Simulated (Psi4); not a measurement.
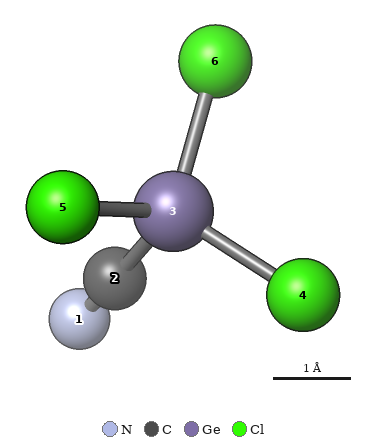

Fig. 1: The structure (ball-and-stick view, seen at an oblique angle; atoms are numbered from 1 in the order of the input). Sticks mark near contacts. Bond lengths as drawn: Cl–Ge 2.11 Å, C–Ge 1.91 Å and C–N 1.15 Å.

# Single-point calculation, with input and output: CCl3GeN

The run: single-point calculation of CCl3GeN. Method and program: r2SCAN/def2-TZVPP, RKS, dispersion D4 (Psi4 1.11).

The geometry was optimised with PBE0/def2-TZVP.

## The program's output
```
Psi4 1.11 release

   => Loading Basis Set <=

    Name: DEF2-TZVPP
    Role: ORBITAL
    Keyword: BASIS

   => R2SCAN-D4(BJ,EEQ)ATM: Empirical Dispersion <=

        a1 =       0.515592
        a2 =       5.773429
       alp =      16.000000
        s6 =       1.000000
        s8 =       0.601875
        s9 =       1.000000
        ga =       3.000000
        gc =       2.000000
        wf =       6.000000

         ---------------------------------------------------------
                                   SCF
                              RKS Reference
                        2 Threads,   3147 MiB Core
         ---------------------------------------------------------

  ==> Geometry <==

    Molecular point group: c1
    Full point group: C1

    Geometry (in Angstrom), charge = 0, multiplicity = 1:

       Center              X                  Y                   Z               Mass
    ------------   -----------------  -----------------  -----------------  -----------------
         N            2.076452785986    -1.857312587098     1.318400761816    14.003074004430
         C            1.300754785986    -1.164318587098     0.826524761816    12.000000000000
         GE           0.015215785986    -0.013751587098     0.009971761816    73.921177761000
         CL          -1.531669214014    -1.201215587098    -0.796898238184    34.968852682000
         CL           0.971545785986     1.083344412902    -1.518345238184    34.968852682000
         CL          -0.749915214014     1.290241412902     1.482585761816    34.968852682000

  Running in c1 symmetry.

  Rotational constants: A =      0.04014  B =      0.03904  C =      0.03902 [cm^-1]
  Rotational constants: A =   1203.28089  B =   1170.27633  C =   1169.78565 [MHz]
  Nuclear repulsion =  747.105407766208828

  Charge       = 0
  Multiplicity = 1
  Electrons    = 96
  Nalpha       = 48
  Nbeta        = 48

  ==> Algorithm <==

  SCF Algorithm Type is DF.
  DIIS enabled.
  MOM disabled.
  Fractional occupation disabled.
  Guess Type is SAD.
  Energy threshold   = 1.00e-06
  Density threshold  = 1.00e-06
  Integral threshold = 1.00e-12

  ==> Primary Basis <==

  Basis Set: DEF2-TZVPP
    Blend: DEF2-TZVPP
    Number of shells: 80
    Number of basis functions: 236
    Number of Cartesian functions: 271
    Spherical Harmonics?: true
    Max angular momentum: 3

  ==> DFT Potential <==

   => LibXC <=

    Version 7.1.2

   => Composite Functional: R2SCAN-D4BJEEQATM <=

    r2SCAN Meta-GGA XC Functional  (0.1021/acs.jpclett.0c02405)

    Deriv               =              1
    GGA                 =           TRUE
    Meta                =           TRUE

    Exchange Hybrid     =          FALSE
    MP2 Hybrid          =          FALSE

   => Exchange Functionals <=

    1.0000   XC_MGGA_X_R2SCAN

   => Correlation Functionals <=

    1.0000   XC_MGGA_C_R2SCAN

   => LibXC Density Thresholds  <==

    XC_MGGA_C_R2SCAN:  1.00E-15
    XC_MGGA_X_R2SCAN:  1.00E-11

   => Molecular Quadrature <=

    Radial Scheme          =       TREUTLER
    Pruning Scheme         =           NONE
    Nuclear Scheme         =       TREUTLER

    Blocking Scheme        =         OCTREE
    BS radius alpha        =              1
    Pruning alpha          =              1
    Radial Points          =             99
    Spherical Points       =            590
    Total Points           =         324820
    Total Blocks           =           2435
    Max Points             =            256
    Max Functions          =            199
    Weights Tolerance      =       1.00E-15

   => Loading Basis Set <=

    Name: (DEF2-TZVPP AUX)
    Role: JKFIT
    Keyword: DF_BASIS_SCF

  ==> Integral Setup <==

  DFHelper Memory: AOs need 0.318 GiB; user supplied 0.318 GiB.
  SCF_SUBTYPE=INCORE selected. In-core MEM_DF algorithm will be used.
  Using in-core AOs.

  ==> MemDFJK: Density-Fitted J/K Matrices <==

    J tasked:                   Yes
    K tasked:                    No
    wK tasked:                   No
    Memory [MiB]:               325
    Algorithm:                 Core
    Schwarz Cutoff:           1E-12
    Mask sparsity (%):      10.3670
    Fitting Condition:        1E-10

   => Auxiliary Basis Set <=

  Basis Set: (DEF2-TZVPP AUX)
    Blend: DEF2-UNIVERSAL-JKFIT
    Number of shells: 224
    Number of basis functions: 802
    Number of Cartesian functions: 1018
    Spherical Harmonics?: true
    Max angular momentum: 5

  Cached 50.0% of DFT collocation blocks in 1.616 [GiB].

  Minimum eigenvalue in the overlap matrix is 4.2925743846E-04.
  Reciprocal condition number of the overlap matrix is 7.8374254450E-05.
    Using symmetric orthogonalization.

  ==> Pre-Iterations <==

  SCF Guess: Superposition of Atomic Densities via on-the-fly atomic UHF (no occupation information).

   -------------------------
    Irrep   Nso     Nmo
   -------------------------
     A        236     236
   -------------------------
    Total     236     236
   -------------------------

  ==> Iterations <==

                           Total Energy        Delta E     RMS |[F,P]|

   @DF-RKS iter SAD: -3547.26815129339093   -3.54727e+03   0.00000e+00
   @DF-RKS iter   1: -3548.75064080491802   -1.48249e+00   1.35188e-02 ADIIS/DIIS
   @DF-RKS iter   2: -3540.94663451066253    7.80401e+00   3.48351e-02 ADIIS/DIIS
   @DF-RKS iter   3: -3550.34855118336282   -9.40192e+00   3.35533e-03 ADIIS/DIIS
   @DF-RKS iter   4: -3550.29135102180953    5.72002e-02   2.98254e-03 ADIIS/DIIS
   @DF-RKS iter   5: -3550.49721982518440   -2.05869e-01   6.26129e-04 ADIIS/DIIS
   @DF-RKS iter   6: -3550.50601676964015   -8.79694e-03   2.27413e-04 ADIIS/DIIS
   @DF-RKS iter   7: -3550.50720961754041   -1.19285e-03   7.43248e-05 DIIS
   @DF-RKS iter   8: -3550.50735107133096   -1.41454e-04   1.77922e-05 DIIS
   @DF-RKS iter   9: -3550.50735933652231   -8.26519e-06   3.65409e-06 DIIS
   @DF-RKS iter  10: -3550.50735963232000   -2.95798e-07   9.48295e-07 DIIS
  Energy and wave function converged.

  ==> Post-Iterations <==

   Electrons on quadrature grid:
      Ntotal   =   95.9999993077 ; deviation = -6.923e-07

    Orbital Energies [Eh]
    ---------------------

    Doubly Occupied:

       1A   -398.277411     2A   -101.227204     3A   -101.227178
       4A   -101.227166     5A    -49.709710     6A    -44.199669
       7A    -44.199668     8A    -44.199225     9A    -14.201525
      10A    -10.097749    11A     -9.404352    12A     -9.404329
      13A     -9.404317    14A     -7.146842    15A     -7.146819
      16A     -7.146811    17A     -7.140082    18A     -7.140058
      19A     -7.140056    20A     -7.140044    21A     -7.140032
      22A     -7.140020    23A     -6.280982    24A     -4.432549
      25A     -4.432545    26A     -4.431093    27A     -1.246312
      28A     -1.246306    29A     -1.245011    30A     -1.242578
      31A     -1.242575    32A     -0.905038    33A     -0.852026
      34A     -0.815594    35A     -0.815565    36A     -0.597591
      37A     -0.474699    38A     -0.428435    39A     -0.428404
      40A     -0.369830    41A     -0.359460    42A     -0.359455
      43A     -0.349778    44A     -0.349760    45A     -0.338754
      46A     -0.333930    47A     -0.333907    48A     -0.326854

    Virtual:

      49A     -0.103378    50A     -0.081894    51A     -0.081858
      52A      0.003911    53A      0.038722    54A      0.038791
      55A      0.090896    56A      0.121422    57A      0.166690
      58A      0.166711    59A      0.182230    60A      0.182268
      61A      0.202581    62A      0.202594    63A      0.227145
      64A      0.256000    65A      0.256022    66A      0.290825
      67A      0.296857    68A      0.296866    69A      0.307358
      70A      0.307941    71A      0.328651    72A      0.328677
      73A      0.335035    74A      0.357919    75A      0.364286
      76A      0.364296    77A      0.382753    78A      0.382798
      79A      0.395308    80A      0.476024    81A      0.476073
      82A      0.491839    83A      0.496461    84A      0.496529
      85A      0.501169    86A      0.540716    87A      0.540777
      88A      0.596849    89A      0.606959    90A      0.636621
      91A      0.643518    92A      0.643708    93A      0.651401
      94A      0.684714    95A      0.684718    96A      0.759301
      97A      0.759377    98A      0.783697    99A      0.907898
     100A      0.907984   101A      0.969274   102A      0.969368
     103A      1.047374   104A      1.048283   105A      1.048371
     106A      1.089917   107A      1.103312   108A      1.103327
     109A      1.178718   110A      1.178767   111A      1.195527
     112A      1.259735   113A      1.284588   114A      1.296264
     115A      1.296360   116A      1.354870   117A      1.354911
     118A      1.453255   119A      1.481715   120A      1.481761
     121A      1.485250   122A      1.701848   123A      1.701900
     124A      1.707779   125A      1.749300   126A      1.749366
     127A      1.757711   128A      1.757766   129A      1.779786
     130A      1.796737   131A      1.823482   132A      1.823551
     133A      1.868504   134A      1.868550   135A      1.886905
     136A      1.891554   137A      1.925989   138A      1.933529
     139A      1.933561   140A      2.036177   141A      2.060402
     142A      2.060414   143A      2.060848   144A      2.060938
     145A      2.061241   146A      2.061252   147A      2.075239
     148A      2.103938   149A      2.104031   150A      2.128150
     151A      2.128251   152A      2.186198   153A      2.207270
     154A      2.207275   155A      2.210448   156A      2.246763
     157A      2.246851   158A      2.277220   159A      2.297804
     160A      2.303081   161A      2.303134   162A      2.332955
     163A      2.351457   164A      2.351670   165A      2.405879
     166A      2.406097   167A      2.415629   168A      2.525411
     169A      2.525548   170A      2.529475   171A      2.694977
     172A      2.722249   173A      2.758306   174A      2.837177
     175A      2.837210   176A      2.846986   177A      2.847430
     178A      2.945663   179A      2.951744   180A      2.952029
     181A      2.984594   182A      2.984680   183A      3.076656
     184A      3.076926   185A      3.124261   186A      3.124472
     187A      3.352059   188A      3.484650   189A      3.484676
     190A      3.491474   191A      4.034640   192A      4.034771
     193A      4.238745   194A      4.530096   195A      4.530117
     196A      4.688841   197A      4.688845   198A      4.748186
     199A      4.748416   200A      5.024666   201A      5.082908
     202A      5.082931   203A      5.468619   204A      5.608537
     205A      5.608578   206A      5.891847   207A      6.324473
     208A      7.999928   209A      8.001180   210A      8.001207
     211A      8.028620   212A      8.028669   213A      8.054375
     214A      8.057228   215A      8.098051   216A      8.098068
     217A      8.131174   218A      8.131820   219A      8.131844
     220A      8.143738   221A      8.209417   222A      8.209496
     223A     10.729468   224A     10.729558   225A     10.735541
     226A     10.740847   227A     10.740871   228A     10.753668
     229A     11.045024   230A     11.069725   231A     11.069749
     232A     22.594034   233A     25.180919   234A     25.229197
     235A     25.229396   236A     32.017325

    Final Occupation by Irrep:
              A
    DOCC [    48 ]
    NA   [    48 ]
    NB   [    48 ]

  @DF-RKS Final Energy: -3550.50735963232000

   => Energetics <=

    Nuclear Repulsion Energy =            747.1054077662088275
    One-Electron Energy =               -6414.1515146004239796
    Two-Electron Energy =                2292.6250813968822513
    DFT Exchange-Correlation Energy =    -176.0840418112102270
    Empirical Dispersion Energy =          -0.0022923837763300
    VV10 Nonlocal Energy =                  0.0000000000000000
    Total Energy =                      -3550.5073596323200036

Computation Completed

Properties will be evaluated at   0.000000,   0.000000,   0.000000 [a0]

Properties computed using the SCF density matrix

 Multipole Moments:

 ------------------------------------------------------------------------------------
     Multipole            Electronic (a.u.)      Nuclear  (a.u.)        Total (a.u.)
 ------------------------------------------------------------------------------------

 L = 1.  Multiply by 2.5417464519 to convert [e a0] to [Debye]
 Dipole X            :         -1.6245072            1.0505865           -0.5739206
 Dipole Y            :          1.4519408           -0.9389224            0.5130184
 Dipole Z            :         -1.0286097            0.6649363           -0.3636734
 Magnitude           :                                                    0.8513701

 ------------------------------------------------------------------------------------

	total time  =         18 seconds =       0.30 minutes

    Psi4 run time: 0:00:17.84
```

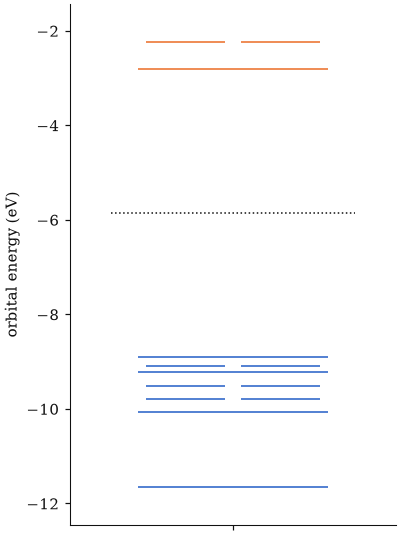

Fig. 2: Orbital energies near the frontier; the dotted line parts filled from empty levels, and levels within 0.02 eV of each other stand side by side. Highest filled −8.89 eV, lowest empty −2.81 eV, 6.08 eV apart.

This output came from the following input.

## Input (ccl3gen.dat)
```
memory 3300 mb

molecule {
  0 1
  N      1.734632    -1.539228     1.069903
  C      0.958934    -0.846234     0.578027
  Ge    -0.326605     0.304333    -0.238526
  Cl    -1.873490    -0.883131    -1.045396
  Cl     0.629725     1.401429    -1.766843
  Cl    -1.091736     1.608326     1.234088
  symmetry c1
}

set basis def2-TZVPP
set scf_type df
set dft_radial_points 99
set dft_spherical_points 590

energy("r2scan-d4")
```

Run as:
```bash
psi4 ccl3gen.dat ccl3gen.out -n 2
```

## Key numbers

```csv
quantity,value
outcome,converged
total energy,−3550.507360 hartree
dispersion energy,−0.002292 hartree
basis functions,236
HOMO,−8.89 eV
LUMO,−2.81 eV
dipole moment,2.16 D
hardware,"2 threads of Intel Xeon (Granite Rapids), 64 GiB of memory available, shared host"
wall time,19 s (CPU time 64 s)
peak memory,2.3 GiB
```
